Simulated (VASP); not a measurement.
**Run report: LaLuN2, geometry relaxation (part 1 of 7)**

- system: LaLuN2 (4 atoms in the cell)
- method: Kohn-Sham DFT of a periodic cell, PBE, VASP PAW PBE potentials, recommended, no spin polarisation (VASP 6.6.1)

The structure was built on a prototype by a generator; it need not be a known phase. The run did not end well.

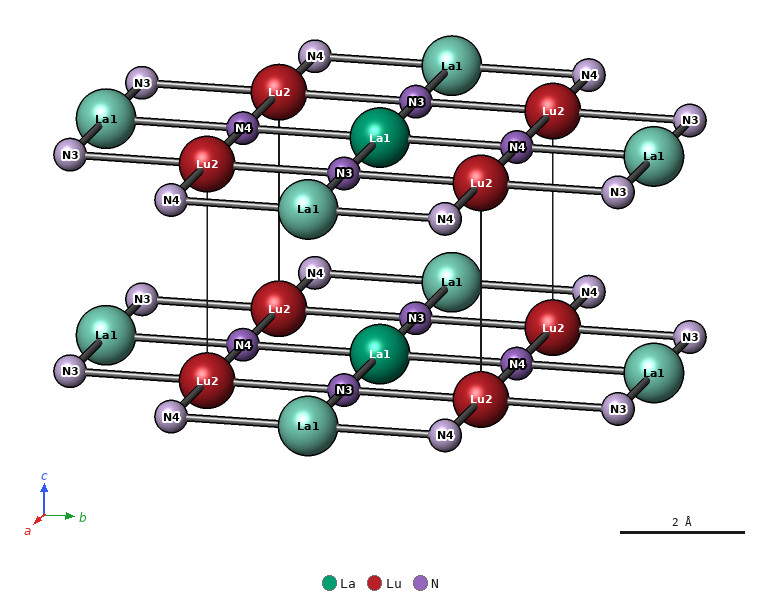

Fig. 1: The starting structure (ball-and-stick view of the cell of the calculation, seen slightly off an axis; neighbours outside the cell are drawn fainter; atoms are numbered from 1 in the order of the input). Near neighbours in the crystal (not all of them lie inside the picture): La has 4 N at 2.28 Å; Lu has 4 N at 2.28 Å; N has 2 La at 2.28 Å and 2 Lu at 2.28 Å.

## INCAR
```
  PREC = Normal
  ENCUT = 520
  EDIFF = 1E-4
  ISMEAR = 0
  SIGMA = 0.15
  LREAL = F
  LASPH = T
  NELM = 60
  ALGO = Fast
  ISIF = 3
  LWAVE = F
  LCHARG = F
  GGA = PE
  IBRION = 2
  NSW = 24
  EDIFFG = -0.08
  KPAR = 2
```

## KPOINTS
```
regular mesh
0
Gamma
  4 4 4
```

## POSCAR
```
LaLuN2
1.0
    4.5680494800      0.0000000000      0.0000000000
    0.0000000000      4.5680494800      0.0000000000
    0.0000000000      0.0000000000      3.6205727800
La Lu N
1 1 2
Direct
    0.5000000000      0.5000000000      0.0000000000
    0.0000000000      0.0000000000      0.0000000000
    0.0000000000      0.5000000000      0.0000000000
    0.5000000000      0.0000000000      0.0000000000
```

Machine: 2 threads of Intel Xeon (Sapphire Rapids), 256 GiB of memory available, shared host.

Run as:
```bash
cat potpaw_PBE.64/La/POTCAR potpaw_PBE.64/Lu/POTCAR potpaw_PBE.64/N/POTCAR > POTCAR
mpirun -np 2 vasp_std > vasp.out
```

## OSZICAR
```
N       E                     dE             d eps       ncg     rms          rms(c)
DAV:   1     0.394426313011E+03    0.39443E+03   -0.18481E+04  1220   0.465E+03
DAV:   2     0.558243975899E+02   -0.33860E+03   -0.32380E+03  1172   0.466E+02
DAV:   3    -0.255188451141E+02   -0.81343E+02   -0.77453E+02  1485   0.213E+02
DAV:   4    -0.361371738926E+02   -0.10618E+02   -0.10310E+02  1721   0.685E+01
DAV:   5    -0.369497074464E+02   -0.81253E+00   -0.80954E+00  1608   0.188E+01    0.175E+01
RMM:   6    -0.279357082334E+02    0.90140E+01   -0.50898E+01  1588   0.419E+01    0.840E+00
RMM:   7    -0.279849641941E+02   -0.49256E-01   -0.64294E+00  1694   0.203E+01    0.457E+00
RMM:   8    -0.280234469476E+02   -0.38483E-01   -0.22238E+00  1679   0.105E+01    0.116E+00
RMM:   9    -0.280973193704E+02   -0.73872E-01   -0.94167E-01  1781   0.530E+00    0.569E-01
RMM:  10    -0.281162860169E+02   -0.18967E-01   -0.30914E-01  1789   0.327E+00    0.344E-01
RMM:  11    -0.281328284914E+02   -0.16542E-01   -0.19669E-01  1779   0.231E+00    0.319E-01
RMM:  12    -0.281434829923E+02   -0.10655E-01   -0.11791E-01  1686   0.183E+00    0.369E-01
RMM:  13    -0.281548517737E+02   -0.11369E-01   -0.98190E-02  1664   0.164E+00    0.593E-01
RMM:  14    -0.281533998764E+02    0.14519E-02   -0.73805E-02  1703   0.211E+00    0.965E-02
RMM:  15    -0.281575955231E+02   -0.41956E-02   -0.45077E-02  1655   0.128E+00    0.127E-01
RMM:  16    -0.281605626189E+02   -0.29671E-02   -0.31929E-02  1486   0.107E+00    0.178E-01
RMM:  17    -0.281631215987E+02   -0.25590E-02   -0.26722E-02  1438   0.979E-01    0.226E-01
RMM:  18    -0.281648793132E+02   -0.17577E-02   -0.22520E-02  1395   0.964E-01    0.203E-01
RMM:  19    -0.281663103315E+02   -0.14310E-02   -0.16466E-02  1376   0.873E-01    0.197E-01
RMM:  20    -0.281678793910E+02   -0.15691E-02   -0.16861E-02  1280   0.813E-01    0.259E-01
RMM:  21    -0.281686076063E+02   -0.72822E-03   -0.93448E-03  1209   0.770E-01    0.252E-01
RMM:  22    -0.281701407846E+02   -0.15332E-02   -0.12983E-02  1251   0.778E-01    0.428E-01
RMM:  23    -0.281721607972E+02   -0.20200E-02   -0.10316E-02  1344   0.903E-01    0.771E-01
RMM:  24    -0.281730119867E+02   -0.85119E-03   -0.92348E-03  1235   0.748E-01    0.814E-01
RMM:  25    -0.281731181998E+02   -0.10621E-03   -0.60595E-03  1140   0.684E-01    0.733E-01
RMM:  26    -0.281724336139E+02    0.68459E-03   -0.63150E-03  1233   0.736E-01    0.454E-01
RMM:  27    -0.281721593227E+02    0.27429E-03   -0.48887E-03  1258   0.731E-01    0.352E-01
RMM:  28    -0.281723017318E+02   -0.14241E-03   -0.44298E-03  1196   0.676E-01    0.351E-01
RMM:  29    -0.281724915860E+02   -0.18985E-03   -0.33659E-03  1089   0.625E-01    0.352E-01
RMM:  30    -0.281727246653E+02   -0.23308E-03   -0.32772E-03  1014   0.595E-01    0.362E-01
RMM:  31    -0.281728536158E+02   -0.12895E-03   -0.28024E-03   981   0.595E-01    0.364E-01
RMM:  32    -0.281729812292E+02   -0.12761E-03   -0.24682E-03   959   0.591E-01    0.354E-01
RMM:  33    -0.281731114079E+02   -0.13018E-03   -0.22406E-03   964   0.575E-01    0.356E-01
RMM:  34    -0.281732777961E+02   -0.16639E-03   -0.24154E-03   942   0.557E-01    0.371E-01
RMM:  35    -0.281734331683E+02   -0.15537E-03   -0.26096E-03   939   0.558E-01    0.377E-01
RMM:  36    -0.281734878690E+02   -0.54701E-04   -0.14433E-03   932   0.538E-01    0.376E-01
RMM:  37    -0.281736027166E+02   -0.11485E-03   -0.19996E-03   904   0.517E-01    0.385E-01
RMM:  38    -0.281736467434E+02   -0.44027E-04   -0.12338E-03   893   0.520E-01    0.390E-01
RMM:  39    -0.281736084986E+02    0.38245E-04   -0.10591E-03   891   0.504E-01    0.375E-01
RMM:  40    -0.281734036973E+02    0.20480E-03   -0.10996E-03   940   0.536E-01    0.289E-01
RMM:  41    -0.281732636697E+02    0.14003E-03   -0.59130E-04   920   0.564E-01    0.232E-01
RMM:  42    -0.281731830369E+02    0.80633E-04   -0.66297E-04   905   0.562E-01
   1 F= -.28173183E+02 E0= -.28156111E+02  d E =-.281732E+02
       N       E                     dE             d eps       ncg     rms          rms(c)
DAV:   1    -0.772520446782E+02   -0.49079E+02   -0.59761E+02  1707   0.486E+02    0.820E+01
RMM:   2    -0.199503998913E+02    0.57302E+02   -0.95137E+01  1438   0.104E+02    0.168E+01
RMM:   3    -0.236986698342E+02   -0.37483E+01   -0.23690E+01  1520   0.432E+01    0.127E+01
RMM:   4    -0.266540405475E+02   -0.29554E+01   -0.13429E+01  1576   0.269E+01    0.598E+00
RMM:   5    -0.268762478836E+02   -0.22221E+00   -0.28595E+00  1711   0.117E+01    0.547E+00
RMM:   6    -0.271570970848E+02   -0.28085E+00   -0.24658E+00  1633   0.960E+00    0.343E+00
RMM:   7    -0.272738643292E+02   -0.11677E+00   -0.78759E-01  1619   0.645E+00    0.197E+00
RMM:   8    -0.273663361671E+02   -0.92472E-01   -0.55029E-01  1696   0.415E+00    0.838E-01
RMM:   9    -0.273956891350E+02   -0.29353E-01   -0.26462E-01  1687   0.268E+00    0.689E-01
RMM:  10    -0.274055044376E+02   -0.98153E-02   -0.19013E-01  1643   0.214E+00    0.213E-01
RMM:  11    -0.274176453051E+02   -0.12141E-01   -0.12835E-01  1499   0.168E+00    0.104E-01
RMM:  12    -0.274281094376E+02   -0.10464E-01   -0.10366E-01  1374   0.130E+00    0.887E-02
RMM:  13    -0.274345966600E+02   -0.64872E-02   -0.65944E-02  1219   0.109E+00    0.907E-02
RMM:  14    -0.274400798115E+02   -0.54832E-02   -0.55926E-02  1139   0.927E-01    0.940E-02
RMM:  15    -0.274435224939E+02   -0.34427E-02   -0.37908E-02  1101   0.869E-01    0.641E-02
RMM:  16    -0.274471625284E+02   -0.36400E-02   -0.38715E-02  1107   0.822E-01    0.554E-02
RMM:  17    -0.274494402889E+02   -0.22778E-02   -0.24958E-02  1005   0.742E-01    0.615E-02
RMM:  18    -0.274519416273E+02   -0.25013E-02   -0.26658E-02   967   0.684E-01    0.825E-02
RMM:  19    -0.274532312251E+02   -0.12896E-02   -0.16215E-02   922   0.665E-01    0.742E-02
RMM:  20    -0.274546432154E+02   -0.14120E-02   -0.17272E-02   889   0.632E-01    0.706E-02
RMM:  21    -0.274555850064E+02   -0.94179E-03   -0.12094E-02   860   0.602E-01    0.759E-02
RMM:  22    -0.274565274574E+02   -0.94245E-03   -0.12563E-02   852   0.580E-01    0.785E-02
RMM:  23    -0.274570127163E+02   -0.48526E-03   -0.82109E-03   827   0.577E-01    0.808E-02
RMM:  24    -0.274575512629E+02   -0.53855E-03   -0.92060E-03   815   0.565E-01    0.825E-02
RMM:  25    -0.274577156839E+02   -0.16442E-03   -0.54047E-03   810   0.552E-01    0.880E-02
RMM:  26    -0.274579589510E+02   -0.24327E-03   -0.65859E-03   790   0.541E-01    0.921E-02
RMM:  27    -0.274578424943E+02    0.11646E-03   -0.35049E-03   787   0.547E-01    0.942E-02
RMM:  28    -0.274578061434E+02    0.36351E-04   -0.46589E-03   768   0.532E-01    0.972E-02
RMM:  29    -0.274574638574E+02    0.34229E-03   -0.19918E-03   754   0.544E-01    0.100E-01
RMM:  30    -0.274571200643E+02    0.34379E-03   -0.31808E-03   775   0.544E-01    0.973E-02
RMM:  31    -0.274564541388E+02    0.66593E-03   -0.37389E-04   777   0.557E-01    0.947E-02
RMM:  32    -0.274559082623E+02    0.54588E-03   -0.19095E-03   768   0.553E-01    0.958E-02
RMM:  33    -0.274550176588E+02    0.89060E-03    0.62876E-04   749   0.558E-01    0.943E-02
RMM:  34    -0.274541675127E+02    0.85015E-03   -0.51400E-04   749   0.564E-01    0.949E-02
RMM:  35    -0.274529923840E+02    0.11751E-02    0.19748E-03   717   0.563E-01    0.964E-02
RMM:  36    -0.274517807101E+02    0.12117E-02    0.69143E-04   737   0.581E-01    0.925E-02
RMM:  37    -0.274502143115E+02    0.15664E-02    0.29893E-03   771   0.601E-01    0.865E-02
RMM:  38    -0.274486075927E+02    0.16067E-02    0.20299E-03   823   0.619E-01    0.804E-02
RMM:  39    -0.274466940645E+02    0.19135E-02    0.37987E-03   833   0.643E-01    0.733E-02
RMM:  40    -0.274447138534E+02    0.19802E-02    0.34536E-03   755   0.639E-01    0.741E-02
RMM:  41    -0.274424149254E+02    0.22989E-02    0.50057E-03   734   0.658E-01    0.756E-02
RMM:  42    -0.274399014326E+02    0.25135E-02    0.52542E-03   697   0.666E-01    0.765E-02
RMM:  43    -0.274370710150E+02    0.28304E-02    0.62550E-03   691   0.680E-01    0.775E-02
RMM:  44    -0.274340245154E+02    0.30465E-02    0.61265E-03   665   0.705E-01    0.786E-02
RMM:  45    -0.274305857546E+02    0.34388E-02    0.75777E-03   669   0.730E-01    0.799E-02
RMM:  46    -0.274268260889E+02    0.37597E-02    0.82330E-03   672   0.756E-01    0.823E-02
RMM:  47    -0.274227593733E+02    0.40667E-02    0.83106E-03   711   0.762E-01    0.832E-02
RMM:  48    -0.274182977931E+02    0.44616E-02    0.93655E-03   687   0.800E-01    0.864E-02
RMM:  49    -0.274135507879E+02    0.47470E-02    0.88448E-03   632   0.820E-01    0.894E-02
RMM:  50    -0.274084506161E+02    0.51002E-02    0.92052E-03   639   0.867E-01    0.935E-02
RMM:  51    -0.274031179064E+02    0.53327E-02    0.75766E-03   598   0.873E-01    0.968E-02
RMM:  52    -0.273970399921E+02    0.60779E-02    0.11609E-02   758   0.926E-01    0.963E-02
RMM:  53    -0.273912780484E+02    0.57619E-02    0.43912E-03   749   0.964E-01    0.991E-02
RMM:  54    -0.273845300567E+02    0.67480E-02    0.11166E-02   733   0.101E+00    0.104E-01
RMM:  55    -0.273786408088E+02    0.58892E-02   -0.22343E-03   695   0.104E+00    0.108E-01
RMM:  56    -0.273713433969E+02    0.72974E-02    0.88950E-03   689   0.110E+00    0.114E-01
RMM:  57    -0.273656437827E+02    0.56996E-02   -0.12677E-02   932   0.122E+00    0.114E-01
RMM:  58    -0.273575672736E+02    0.80765E-02    0.72024E-03   841   0.132E+00    0.125E-01
RMM:  59    -0.273534612414E+02    0.41060E-02   -0.39300E-02   782   0.124E+00    0.129E-01
RMM:  60    -0.273448005118E+02    0.86607E-02    0.10481E-02   760   0.129E+00
   2 F= -.27344801E+02 E0= -.27336915E+02  d E =0.828383E+00
       N       E                     dE             d eps       ncg     rms          rms(c)
DAV:   1    -0.390729299821E+02   -0.11719E+02   -0.13536E+02  1695   0.241E+02    0.373E+01
RMM:   2    -0.152979979881E+02    0.23775E+02   -0.25444E+00  1736   0.331E+02    0.462E+01
RMM:   3    -0.739647761225E+01    0.79015E+01   -0.13094E+01  1640   0.982E+01    0.129E+01
RMM:   4    -0.732068720358E+01    0.75790E-01   -0.18177E+01  1627   0.349E+01    0.333E+00
RMM:   5    -0.523788791919E+01    0.20828E+01    0.27186E+01  1640   0.270E+01    0.351E+00
RMM:   6    -0.541045772740E+01   -0.17257E+00   -0.28550E+00  1702   0.119E+01    0.274E+00
RMM:   7    -0.568481616539E+01   -0.27436E+00   -0.25996E+00  1680   0.950E+00    0.117E+00
RMM:   8    -0.580456708679E+01   -0.11975E+00   -0.12479E+00  1739   0.722E+00    0.118E+00
RMM:   9    -0.597120906897E+01   -0.16664E+00   -0.14416E+00  1675   0.631E+00    0.159E+00
RMM:  10    -0.598697947727E+01   -0.15770E-01   -0.65071E-01  1710   0.617E+00    0.104E+00
RMM:  11    -0.606961019964E+01   -0.82631E-01   -0.78687E-01  1661   0.503E+00    0.922E-01
RMM:  12    -0.608545032646E+01   -0.15840E-01   -0.22563E-01  1641   0.475E+00    0.817E-01
RMM:  13    -0.612803881353E+01   -0.42588E-01   -0.48013E-01  1634   0.433E+00    0.720E-01
RMM:  14    -0.613654541981E+01   -0.85066E-02   -0.21374E-01  1693   0.440E+00    0.275E-01
RMM:  15    -0.619048976335E+01   -0.53944E-01   -0.55492E-01  1548   0.378E+00    0.308E-01
RMM:  16    -0.619703918742E+01   -0.65494E-02   -0.43985E-02  1497   0.378E+00    0.486E-01
RMM:  17    -0.621229442510E+01   -0.15255E-01   -0.23895E-01  1620   0.385E+00    0.127E-01
RMM:  18    -0.622945972697E+01   -0.17165E-01   -0.19358E-01  1504   0.343E+00    0.105E-01
RMM:  19    -0.624547379697E+01   -0.16014E-01   -0.17738E-01  1302   0.327E+00    0.132E-01
RMM:  20    -0.625593620583E+01   -0.10462E-01   -0.12777E-01  1258   0.323E+00    0.146E-01
RMM:  21    -0.626768849312E+01   -0.11752E-01   -0.14517E-01  1312   0.316E+00    0.132E-01
RMM:  22    -0.626860520489E+01   -0.91671E-03   -0.38388E-02  1241   0.314E+00    0.152E-01
RMM:  23    -0.627826339808E+01   -0.96582E-02   -0.12404E-01  1201   0.305E+00    0.167E-01
RMM:  24    -0.627633784911E+01    0.19255E-02   -0.13410E-02  1178   0.305E+00    0.185E-01
RMM:  25    -0.628465152438E+01   -0.83137E-02   -0.11402E-01  1160   0.299E+00    0.195E-01
RMM:  26    -0.628210005895E+01    0.25515E-02   -0.68909E-03  1137   0.299E+00    0.221E-01
RMM:  27    -0.629107224561E+01   -0.89722E-02   -0.12708E-01  1107   0.291E+00    0.225E-01
RMM:  28    -0.628802113211E+01    0.30511E-02   -0.59438E-03  1096   0.293E+00    0.252E-01
RMM:  29    -0.629101651172E+01   -0.29954E-02   -0.65217E-02  1092   0.290E+00    0.251E-01
RMM:  30    -0.628773168325E+01    0.32848E-02   -0.57289E-03  1084   0.291E+00    0.273E-01
RMM:  31    -0.628712694240E+01    0.60474E-03   -0.35149E-02  1082   0.289E+00    0.281E-01
RMM:  32    -0.628318611010E+01    0.39408E-02   -0.62428E-03  1064   0.290E+00    0.299E-01
RMM:  33    -0.628093476680E+01    0.22513E-02   -0.21535E-02  1070   0.290E+00    0.307E-01
RMM:  34    -0.627692568335E+01    0.40091E-02   -0.52521E-03  1077   0.294E+00    0.332E-01
RMM:  35    -0.627329565372E+01    0.36300E-02   -0.13168E-02  1061   0.290E+00    0.346E-01
RMM:  36    -0.626913204809E+01    0.41636E-02   -0.67106E-03  1056   0.294E+00    0.371E-01
RMM:  37    -0.626487428829E+01    0.42578E-02   -0.67725E-03  1068   0.295E+00    0.386E-01
RMM:  38    -0.626051259652E+01    0.43617E-02   -0.85815E-03  1046   0.294E+00    0.412E-01
RMM:  39    -0.625564346442E+01    0.48691E-02   -0.15615E-03  1036   0.293E+00    0.430E-01
RMM:  40    -0.625120110909E+01    0.44424E-02   -0.10827E-02  1049   0.298E+00    0.457E-01
RMM:  41    -0.624580189014E+01    0.53992E-02    0.26979E-03  1049   0.296E+00    0.487E-01
RMM:  42    -0.624129098340E+01    0.45109E-02   -0.14326E-02  1064   0.304E+00    0.513E-01
RMM:  43    -0.623478062013E+01    0.65104E-02    0.59110E-03  1037   0.302E+00    0.531E-01
RMM:  44    -0.623036550513E+01    0.44151E-02   -0.19372E-02  1043   0.307E+00    0.565E-01
RMM:  45    -0.622338873468E+01    0.69768E-02    0.74284E-03  1017   0.304E+00    0.583E-01
RMM:  46    -0.621928325749E+01    0.41055E-02   -0.24951E-02  1014   0.311E+00    0.612E-01
RMM:  47    -0.621253845221E+01    0.67448E-02    0.90059E-03  1056   0.314E+00    0.622E-01
RMM:  48    -0.620849646417E+01    0.40420E-02   -0.28341E-02  1018   0.316E+00    0.651E-01
RMM:  49    -0.619993099202E+01    0.85655E-02    0.16990E-02  1018   0.316E+00    0.669E-01
RMM:  50    -0.619564937874E+01    0.42816E-02   -0.33834E-02  1026   0.320E+00    0.701E-01
RMM:  51    -0.618477123370E+01    0.10878E-01    0.32716E-02   984   0.319E+00    0.718E-01
RMM:  52    -0.617883295071E+01    0.59383E-02   -0.36343E-02  1004   0.322E+00    0.750E-01
RMM:  53    -0.616702994451E+01    0.11803E-01    0.49806E-02  1026   0.328E+00    0.774E-01
RMM:  54    -0.616299578255E+01    0.40342E-02   -0.39640E-02  1021   0.331E+00    0.802E-01
RMM:  55    -0.614818349012E+01    0.14812E-01    0.64702E-02  1041   0.336E+00    0.823E-01
RMM:  56    -0.614461655949E+01    0.35669E-02   -0.40047E-02  1030   0.339E+00    0.858E-01
RMM:  57    -0.612851604634E+01    0.16101E-01    0.67328E-02   999   0.339E+00    0.873E-01
RMM:  58    -0.612345103455E+01    0.50650E-02   -0.41977E-02  1030   0.344E+00    0.897E-01
RMM:  59    -0.610682477468E+01    0.16626E-01    0.72904E-02   992   0.343E+00    0.918E-01
RMM:  60    -0.610139426228E+01    0.54305E-02   -0.42974E-02  1013   0.349E+00
   3 F= -.61013943E+01 E0= -.60882194E+01  d E =0.220718E+02
       N       E                     dE             d eps       ncg     rms          rms(c)
DAV:   1    -0.355084983062E+02   -0.29402E+02   -0.28810E+02  1584   0.151E+01    0.149E+01
RMM:   2    -0.211153868786E+02    0.14393E+02   -0.58063E+01  1434   0.526E+01    0.851E+00
RMM:   3    -0.206532158995E+02    0.46217E+00   -0.18359E+01  1445   0.352E+01    0.919E+00
RMM:   4    -0.208444419929E+02   -0.19123E+00   -0.37723E+00  1628   0.151E+01    0.474E+00
RMM:   5    -0.209642555496E+02   -0.11981E+00   -0.16267E+00  1700   0.822E+00    0.150E+00
RMM:   6    -0.210147332020E+02   -0.50478E-01   -0.70936E-01  1495   0.685E+00    0.374E-01
RMM:   7    -0.210455657945E+02   -0.30833E-01   -0.37111E-01  1577   0.439E+00    0.495E-01
RMM:   8    -0.210730060274E+02   -0.27440E-01   -0.26107E-01  1543   0.305E+00    0.680E-01
RMM:   9    -0.210867890656E+02   -0.13783E-01   -0.17550E-01  1542   0.290E+00    0.515E-01
RMM:  10    -0.210987104985E+02   -0.11921E-01   -0.11604E-01  1430   0.239E+00    0.594E-01
RMM:  11    -0.211065938419E+02   -0.78833E-02   -0.91443E-02  1389   0.212E+00    0.607E-01
RMM:  12    -0.211116131337E+02   -0.50193E-02   -0.54606E-02  1280   0.190E+00    0.672E-01
RMM:  13    -0.211182133964E+02   -0.66003E-02   -0.75628E-02  1216   0.176E+00    0.707E-01
RMM:  14    -0.211211078585E+02   -0.28945E-02   -0.33586E-02  1174   0.165E+00    0.755E-01
RMM:  15    -0.211252057278E+02   -0.40979E-02   -0.46062E-02  1167   0.156E+00    0.799E-01
RMM:  16    -0.211262648749E+02   -0.10591E-02   -0.27613E-02  1242   0.153E+00    0.782E-01
RMM:  17    -0.211289983601E+02   -0.27335E-02   -0.31807E-02  1211   0.152E+00    0.839E-01
RMM:  18    -0.211287431481E+02    0.25521E-03   -0.23826E-02  1225   0.149E+00    0.714E-01
RMM:  19    -0.211300949738E+02   -0.13518E-02   -0.22341E-02  1155   0.136E+00    0.716E-01
RMM:  20    -0.211311560805E+02   -0.10611E-02   -0.16771E-02  1077   0.132E+00    0.736E-01
RMM:  21    -0.211323030075E+02   -0.11469E-02   -0.19178E-02  1047   0.128E+00    0.747E-01
RMM:  22    -0.211330393247E+02   -0.73632E-03   -0.12421E-02  1122   0.131E+00    0.760E-01
RMM:  23    -0.211324578231E+02    0.58150E-03   -0.17562E-02  1242   0.133E+00    0.675E-01
RMM:  24    -0.211316686603E+02    0.78916E-03   -0.11425E-02  1269   0.135E+00    0.603E-01
RMM:  25    -0.211315314806E+02    0.13718E-03   -0.17031E-02  1262   0.136E+00    0.520E-01
RMM:  26    -0.211306906429E+02    0.84084E-03   -0.87069E-03  1308   0.136E+00    0.427E-01
RMM:  27    -0.211306715410E+02    0.19102E-04   -0.13703E-02  1208   0.134E+00    0.352E-01
```

The PBE cell relaxation behind this (4 atoms in its input) lasted 13 min of wall time on 2 MPI ranks of Intel Xeon Platinum 8488C (Sapphire Rapids). The machine was shared with other jobs, which can slow a run.
